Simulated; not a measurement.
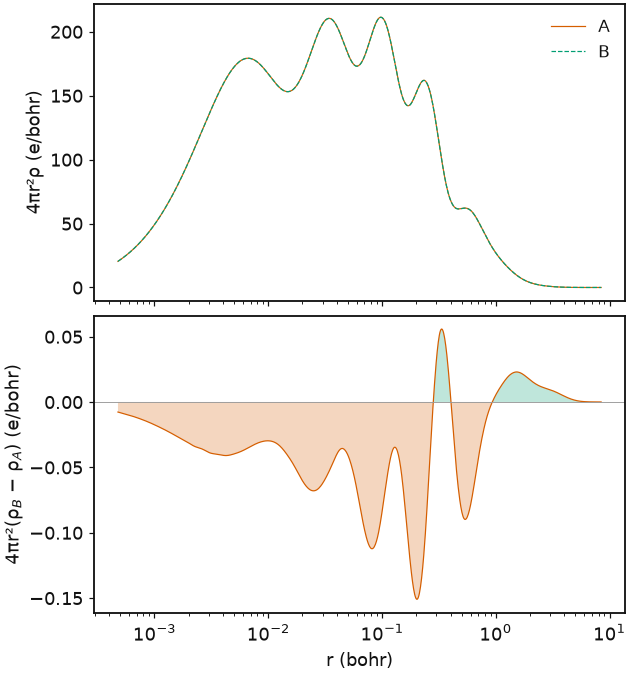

The dubnium ion Db²⁺ in [Rn] 5f14 6d2 7s1 (6d3/2: 2) was computed by two methods: Slater X-alpha with alpha = 0.906; Slater X-alpha with alpha = 0.926. Both runs are Dirac and spherical. Computed with the in-house radial solver.

The plot shows both radial densities and the radial density of run B less that of run A; on the logarithmic r axis, areas aren't charges.

A is Slater X-alpha with alpha = 0.926 and B is Slater X-alpha with alpha = 0.906.

**How do the two densities differ?**

B holds 0.046 electrons more than A where the difference is positive (most at r = 0.33 bohr) and as many fewer where it is negative (most at r = 0.20 bohr), out of 103 electrons.

Run times: two timed runs behind this needed 0.27 s of wall time each, on one thread (processor not recorded).
